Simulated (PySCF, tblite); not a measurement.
**CH8Ge2O2P radical: geometry, infrared bands and EPR parameters**

What infrared bands and EPR parameters should CH8Ge2O2P radical (`C[O][Ge@H]([PH])[O][GeH3]`) show?

Programs: tblite 0.8.0 and PySCF 2.14.0, with density-fitted response routines of our own. Each step states its level of theory. These are calculated values for one molecule in the gas phase, unless marked as measured. Atoms are numbered from 0 throughout.

## Step 1: Starting geometry

14 atoms, charge 0, multiplicity 2; geometry from: force field or distance geometry start.

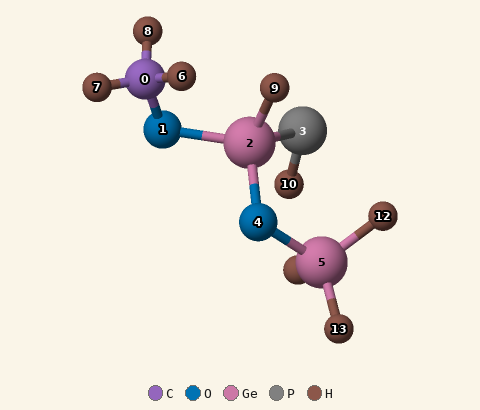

As it starts; carbon purple, oxygen blue, germanium pink, phosphorus grey, hydrogen brown, atoms numbered.

## Step 2: Relaxing the molecule with GFN2-xTB

What the job is given:

```
{"job": {"kind": "relax", "xc": "GFN2-xTB", "basis": "xTB"}, "charge": 0, "multiplicity": 2}
C     -2.673900    -0.525400    -0.359000
O     -1.599600     0.213800    -0.865100
Ge    -0.238500    -0.084600     0.300900
P      0.483200     1.893400     1.072300
O      1.012700    -0.980900    -0.571200
Ge     2.566500    -0.176500    -0.246500
H     -2.295700    -1.321300     0.310500
H     -3.249500    -1.001600    -1.157800
H     -3.315700     0.125500     0.274000
H     -0.808900    -0.874000     1.521400
H      1.179800     2.568900     0.058000
H      2.489100     1.237200    -0.853700
H      2.706700    -0.070400     1.311700
H      3.743000    -1.004500    -0.817800
```

Run with:

```sh
> OMP_NUM_THREADS=1 python probes_run.py task.json out
```

One launch serves the whole session: the jobs run in the order shown.

Output:

```text
step      E/eV     max force
  0    -563.23522    1.675
  1    -563.35630    1.366
  2    -563.62819    1.018
  3    -563.70368    0.966
  4    -563.82106    0.615
  5    -563.86319    0.561
  6    -563.92845    0.521
  7    -563.96520    0.601
  8    -564.01028    0.635
  9    -564.04738    0.577
 10    -564.08662    0.501
 11    -564.13445    0.741
 12    -564.19281    0.921
 13    -564.24024    0.725
 14    -564.26672    0.383
 15    -564.28151    0.239
 16    -564.29249    0.281
 17    -564.30378    0.275
 18    -564.31253    0.247
 19    -564.31728    0.179
 20    -564.32030    0.183
 21    -564.32361    0.171
 22    -564.32778    0.198
 23    -564.33163    0.166
 24    -564.33433    0.135
 25    -564.33646    0.130
 26    -564.33897    0.151
 27    -564.34233    0.167
 28    -564.34606    0.144
 29    -564.34925    0.141
 30    -564.35189    0.124
 31    -564.35479    0.142
 32    -564.35809    0.136
 33    -564.36111    0.123
 34    -564.36324    0.098
 35    -564.36476    0.085
 36    -564.36616    0.084
 37    -564.36770    0.130
 38    -564.36942    0.153
 39    -564.37111    0.136
 40    -564.37253    0.087
 41    -564.37359    0.088
 42    -564.37461    0.079
 43    -564.37609    0.118
 44    -564.37832    0.149
 45    -564.38115    0.134
 46    -564.38394    0.140
 47    -564.38618    0.120
 48    -564.38833    0.141
 49    -564.39146    0.205
 50    -564.39444    0.144
 51    -564.39626    0.191
 52    -564.39801    0.082
 53    -564.39907    0.069
 54    -564.39983    0.101
 55    -564.40094    0.116
 56    -564.40198    0.086
 57    -564.40287    0.077
 58    -564.40370    0.088
 59    -564.40479    0.114
 60    -564.40639    0.148
 61    -564.40804    0.134
 62    -564.40955    0.112
 63    -564.40901    0.265
 64    -564.41173    0.084
 65    -564.41273    0.070
 66    -564.41490    0.098
 67    -564.41566    0.092
 68    -564.41775    0.099
 69    -564.42001    0.109
 70    -564.42241    0.121
 71    -564.42338    0.207
 72    -564.42715    0.173
 73    -564.43046    0.180
 74    -564.43456    0.146
 75    -564.43745    0.153
 76    -564.43930    0.133
 77    -564.44249    0.135
 78    -564.44590    0.138
 79    -564.44885    0.281
 80    -564.45305    0.153
 81    -564.45601    0.121
 82    -564.46001    0.138
 83    -564.46219    0.143
 84    -564.46546    0.162
 85    -564.46797    0.192
 86    -564.47074    0.130
 87    -564.47564    0.121
 88    -564.47815    0.136
 89    -564.48042    0.153
 90    -564.48234    0.138
 91    -564.48451    0.134
 92    -564.48789    0.165
 93    -564.49179    0.153
 94    -564.49408    0.201
 95    -564.49717    0.172
 96    -564.49936    0.132
 97    -564.50339    0.103
 98    -564.50533    0.106
 99    -564.50805    0.122
100    -564.50935    0.100
101    -564.51015    0.095
102    -564.51087    0.091
103    -564.51205    0.084
104    -564.51375    0.062
105    -564.51450    0.060
106    -564.51520    0.050
107    -564.51602    0.076
108    -564.51731    0.101
109    -564.51893    0.109
110    -564.52061    0.094
111    -564.52187    0.100
112    -564.52274    0.093
113    -564.52365    0.088
114    -564.52503    0.090
115    -564.52704    0.137
116    -564.53000    0.176
117    -564.53145    0.237
118    -564.53598    0.130
119    -564.53871    0.142
120    -564.54052    0.120
121    -564.54130    0.130
122    -564.54319    0.098
123    -564.54407    0.068
124    -564.54532    0.080
125    -564.54637    0.077
126    -564.54730    0.071
127    -564.54764    0.076
128    -564.54799    0.040
129    -564.54825    0.036
130    -564.54868    0.048
131    -564.54914    0.062
132    -564.54971    0.072
133    -564.55026    0.063
134    -564.55088    0.040
135    -564.55130    0.052
136    -564.55193    0.050
137    -564.55318    0.071
138    -564.55445    0.115
139    -564.55629    0.147
140    -564.55737    0.172
141    -564.56018    0.130
142    -564.56235    0.093
143    -564.56376    0.073
144    -564.56430    0.049
145    -564.56456    0.027
146    -564.56468    0.018
147    -564.56474    0.018
148    -564.56481    0.019
149    -564.56488    0.021
150    -564.56496    0.033
151    -564.56505    0.040
152    -564.56515    0.038
153    -564.56525    0.037
154    -564.56538    0.040
155    -564.56555    0.038
156    -564.56571    0.030
157    -564.56582    0.021
158    -564.56589    0.015
159    -564.56593    0.015
160    -564.56596    0.012
161    -564.56598    0.010
162    -564.56599    0.010
```

Step by step: (not every step is listed)

```
step  energy from step 0 (eV)  largest force (eV/Å)
   0                   0.0000                1.6754
   1                  -0.1211                1.3663
   2                  -0.3930                1.0184
   3                  -0.4685                0.9658
   4                  -0.5858                0.6154
   5                  -0.6280                0.5614
   6                  -0.6932                0.5209
   7                  -0.7300                0.6005
   8                  -0.7751                0.6352
  22                  -1.0926                0.1975
  36                  -1.1309                0.0844
  50                  -1.1592                0.1442
  64                  -1.1765                0.0836
  78                  -1.2107                0.1377
  92                  -1.2527                0.1650
 106                  -1.2800                0.0503
 120                  -1.3053                0.1199
 134                  -1.3157                0.0404
 148                  -1.3296                0.0185
 157                  -1.3306                0.0212
 158                  -1.3307                0.0149
 159                  -1.3307                0.0154
 160                  -1.3307                0.0117
 161                  -1.3308                0.0103
 162                  -1.3308                0.0095
```

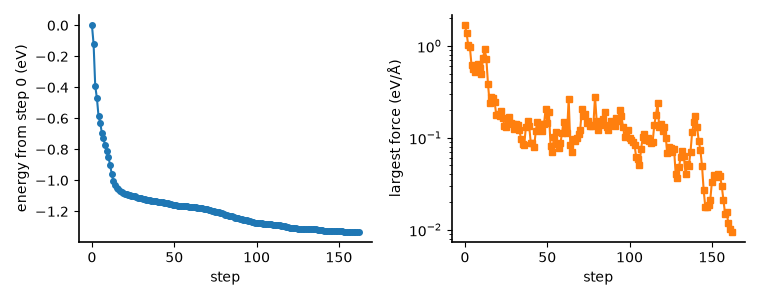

Energy and largest force along the relaxation.

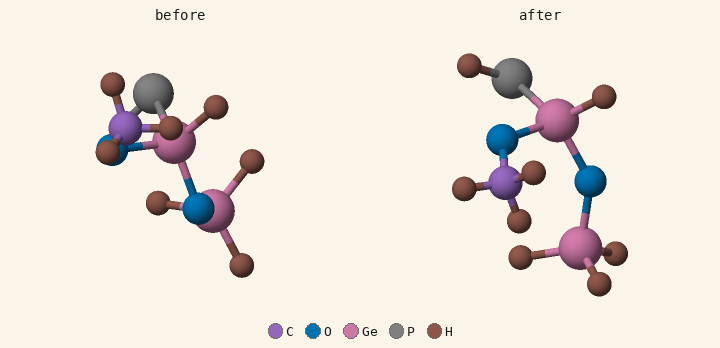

The geometry before (left) and after (right).

Close pairs (by a distance rule), those that changed most:

```
   bond  before (Å)  after (Å)  change (Å)
Ge5–H12       1.568      1.497      -0.071
 O4–Ge5       1.780      1.729      -0.051
 Ge2–P3       2.242      2.288      +0.046
Ge5–H13       1.548      1.502      -0.045
Ge5–H11       1.541      1.504      -0.036
 Ge2–H9       1.561      1.530      -0.031
 O1–Ge2       1.817      1.789      -0.027
  C0–H8       1.112      1.091      -0.021
```

The final coordinates are the input of the step that follows.

## Step 3: Infrared spectrum with GFN2-xTB

What the job is given:

```
{"job": {"kind": "ir", "xc": "GFN2-xTB", "basis": "xTB"}, "charge": 0, "multiplicity": 2}
C     -1.754387    -0.582929    -0.785364
O     -1.498566     0.506309     0.066368
Ge    -0.259754     0.504169     1.357726
P      0.179681     2.733152     1.628619
O      1.144550    -0.378441     0.742891
Ge     2.161988    -0.622129    -0.633208
H     -2.203624    -1.418290    -0.243322
H     -0.833091    -0.933925    -1.267086
H     -2.447139    -0.237432    -1.554605
H     -0.673909    -0.497212     2.438428
H     -1.098198     3.020231     1.152344
H      1.872968     0.415625    -1.683347
H      3.558219    -0.506208    -0.105773
H      1.850584    -2.003392    -1.135838
```

Output:

```text
mode    cm-1     km/mol
  1      35.9      1.97
  2      53.9      1.46
  3      59.9      2.83
  4      71.6      3.66
  5     100.2      7.13
  6     109.7      7.20
  7     121.8      0.35
  8     140.2     16.69
  9     181.3     24.80
 10     279.4     23.48
 11     311.6      8.61
 12     373.0      8.29
 13     442.9    109.76
 14     567.1    334.74
 15     591.9    141.18
 16     596.2     91.46
 17     616.9    476.71
 18     703.0    172.44
 19     734.3     34.95
 20     800.6     64.48
 21     803.8    172.16
 22     807.4    194.39
 23    1050.5    138.29
 24    1133.2      3.10
 25    1137.8     10.01
 26    1413.6      0.91
 27    1475.6      2.44
 28    1479.2      1.04
 29    1727.0    483.35
 30    1912.1    109.61
 31    1985.3    524.62
 32    2023.9    475.31
 33    2279.1     81.69
 34    2883.9     54.93
 35    2945.6     34.41
 36    2973.0     35.00
```

Which atoms move in the most intense modes:

```
cm⁻¹  km/mol                                 atoms
 567   334.7  H9 35 %, O4 18 %, H12 17 %, H11 12 %
 617   476.7            H9 35 %, O4 24 %, H11 22 %
 703   172.4            H9 45 %, O4 29 %, H10 12 %
 804   172.2          H12 54 %, H13 29 %, H11 15 %
 807   194.4                    H11 50 %, H13 43 %
1727   483.4                               H9 99 %
1985   524.6                    H13 54 %, H11 43 %
2024   475.3                    H12 83 %, H13 10 %
```

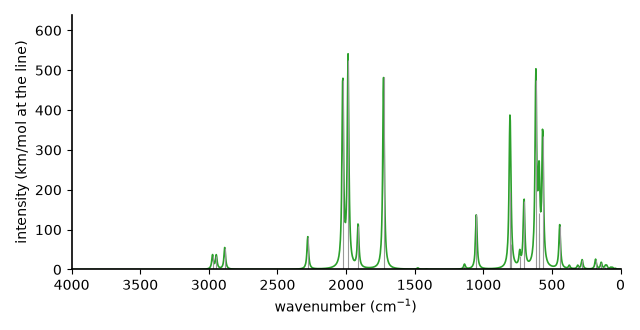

The infrared spectrum from these modes, unscaled. Lines are broadened to a width of 14 cm⁻¹ (Lorentzian).

## Step 4: EPR parameters: B3LYP/def2-TZVP-core+pcH-1

Settings changed since step 3:

```diff
@@ -1,2 +1,2 @@
-{"job": {"kind": "ir", "xc": "GFN2-xTB", "basis": "xTB"}, "charge": 0, "multiplicity": 2}
+{"job": {"kind": "epr", "basis": "pcH-1"}, "charge": 0, "multiplicity": 2}
 C     -1.754387    -0.582929    -0.785364
```

Method: UKS B3LYP, def2-TZVP-core on Ge, pcH-1 on C H O P, non-relativistic, mean-field spin-orbit, GIAO.

Output:

```text
UKS, coarse grid
  cycle   1  E = -4688.53574840  |g| = 2.04e+00
  cycle   2  E = -4686.85132222  |g| = 2.36e+00
  cycle   3  E = -4688.35992630  |g| = 1.16e+00
  cycle   4  E = -4688.87281654  |g| = 2.77e-01
  cycle   5  E = -4688.88190374  |g| = 1.23e-01
  cycle   6  E = -4688.88637297  |g| = 3.93e-02
  cycle   7  E = -4688.88685201  |g| = 1.29e-02
  cycle   8  E = -4688.88690980  |g| = 5.19e-03
  cycle   9  E = -4688.88691887  |g| = 1.48e-03
  cycle  10  E = -4688.88692277  |g| = 6.62e-04
UKS, final grid
  cycle   1  E = -4688.88693728  |g| = 4.46e-04
  cycle   2  E = -4688.88693728  |g| = 5.86e-04
  cycle   3  E = -4688.88693742  |g| = 1.58e-04
  cycle   4  E = -4688.88693743  |g| = 7.27e-05
  cycle   5  E = -4688.88693744  |g| = 3.47e-05
  cycle   6  E = -4688.88693744  |g| = 1.87e-05
E = -4688.88693744 Eh   <S^2> = 0.7535 (exact 0.7500)
g shifts (ppm)      1          2          3
  rmc          -166       -166       -166
  gc              5         44         44
  oz_so         396       6228      15154
  total         235       6105      15032
hyperfine (MHz)  atom isotope    a_iso     a_fc   dipolar eigenvalues
    0   13C      -0.84      -0.83     -0.32     -0.31      0.63
    1   17O      -4.46      -4.45     -4.91      2.19      2.72
    2  73Ge      14.95      15.08     -0.84     -0.31      1.15
    3   31P     110.57     112.75   -321.44   -303.43    624.87
    4   17O      -4.13      -4.13     -3.40      1.55      1.85
    5  73Ge      -0.06      -0.06     -0.08     -0.00      0.08
    6    1H       2.13       2.13     -0.70     -0.47      1.16
    7    1H       1.71       1.71     -0.80     -0.75      1.56
    8    1H       0.01       0.01     -0.72     -0.58      1.31
    9    1H      13.14      13.14     -1.79     -1.36      3.15
   10    1H     -36.20     -36.35    -17.66      2.81     14.85
   11    1H      -0.00      -0.00     -1.11     -0.99      2.11
   12    1H       0.14       0.14     -0.64     -0.62      1.26
   13    1H      -0.17      -0.17     -0.47     -0.42      0.90
```

Run time: 8.6 min. Hardware: 1 thread of Arm Neoverse V1, shared host; peak memory 1.5 GiB.

Principal g values 2.00255, 2.00842, 2.01735; g(iso) = 2.00944, against 2.00232 for a free electron.

Hyperfine couplings; where a row names several nuclei, a(iso) is their mean (it holds for fast rotation or exchange) and the dipolar term the largest among them:

```
       nuclei  isotope  a(iso) (MHz)  a(iso) (G, at g = 2.0023)  largest dipolar term (MHz)
           P3      31P         110.6                       39.5                       624.9
          H10       1H         -36.2                      -12.9                       -17.7
          Ge2     73Ge          14.9                        5.3                         1.1
           H9       1H          13.1                        4.7                         3.2
           O1      17O          -4.5                       -1.6                        -4.9
           O4      17O          -4.1                       -1.5                        -3.4
   H6, H7, H8       1H           1.3                        0.5                         1.6
           C0      13C          -0.8                       -0.3                         0.6
          Ge5     73Ge          -0.1                        0.0                         0.1
H11, H12, H13       1H           0.0                        0.0                         2.1
```

Mulliken spin populations:

C0 0.00; O1 0.01; Ge2 -0.01; P3 1.01; O4 0.01; Ge5 0.00; H6 0.00; H7 0.00; H8 0.00; H9 0.01; H10 -0.03; H11 0.00; H12 0.00; H13 0.00

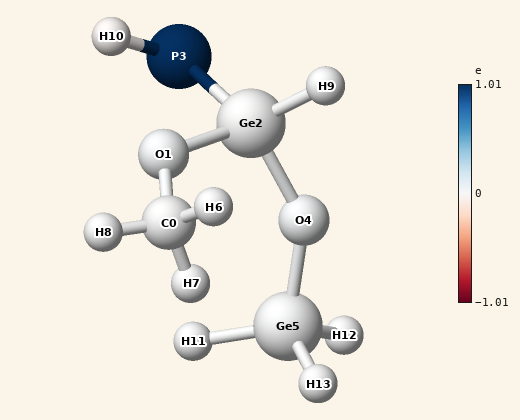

Mulliken spin populations, as colours on the atoms.

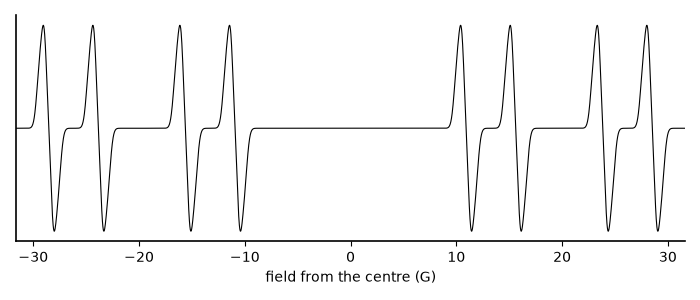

First-order isotropic spectrum (first derivative, main isotopes with spin only, couplings over 0.8 MHz, Gaussian width 0.3 G; couplings of the frozen geometry, rotation of groups not averaged beyond the rows shown).

Orbitals, density, ELF and potential are computed afterwards from the orbital file.

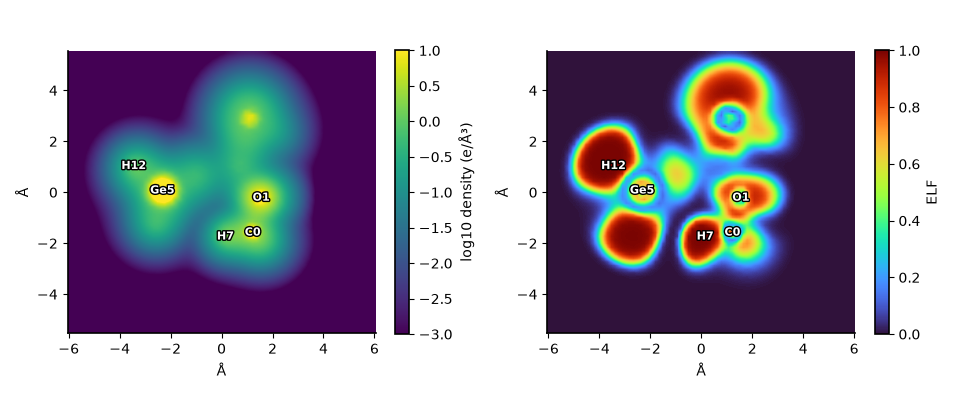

Density (left) and ELF (right) in a plane through or near 5 of the atoms.

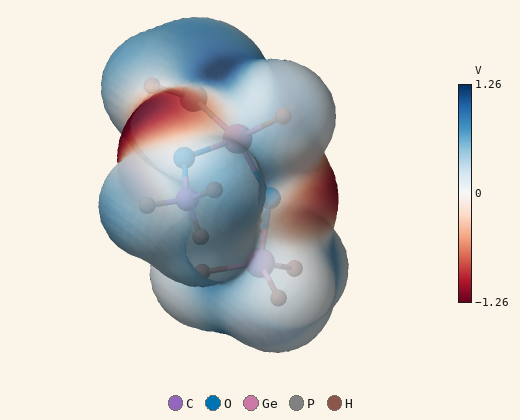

The potential that a unit positive charge feels on the 0.002 e/bohr³ surface, from -1.15 V near O1 to 1.26 V near Ge2.

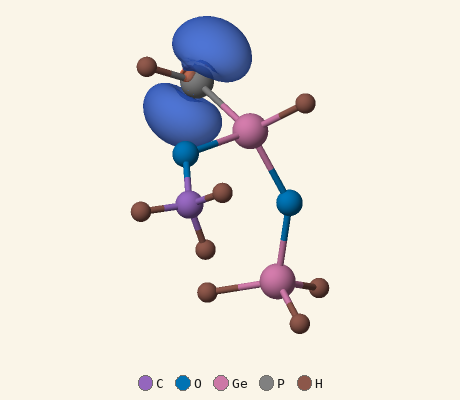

Spin density at ±0.07 e/Å³ (alpha excess blue, beta excess red).

## Step 5: Results

| quantity | value |
| --- | --- |
| strongest single infrared mode (GFN2-xTB) | 1985 cm⁻¹, 525 km/mol |
| zero-point energy (GFN2-xTB) | 49.9 kcal/mol |
| g(iso) (B3LYP) | 2.00944 |
| ⟨S²⟩ | 0.754 (exact 0.75) |
| largest a(iso) (averaged by class) | 31P on P3, 110.6 MHz |
| potential on the surface of density 0.002 e/bohr³, 1st and 99th percentile | -1.15 V and 1.26 V |

In words: Relaxing lowered the energy by 1.331 eV in 162 steps; the close pair that moved most is Ge5–H12, from 1.568 to 1.497 Å. The frame itself reshapes: Ge2···Ge5 goes from 2.86 to 3.33 Å. All 36 modes are real, so the xTB geometry is a minimum. The strongest single mode, at 1985 cm⁻¹, moves mainly H13 and H11. Unscaled tight-binding wavenumbers are off by several per cent, some by more. Its intensities can rank the bands wrongly. P3 carries the largest spin population, 1.01 e. The isotropic g lies 7.1 ppt above the free-electron value. The hyperfine terms hold no scalar relativity, which the heavier nuclei need. These values are for one conformer; the search (at its own cheap level) found 2 more, at 0.02, 0.38 kcal/mol (those within 0.05 may be mirror or relabelled copies), and measured spectra average over such forms.
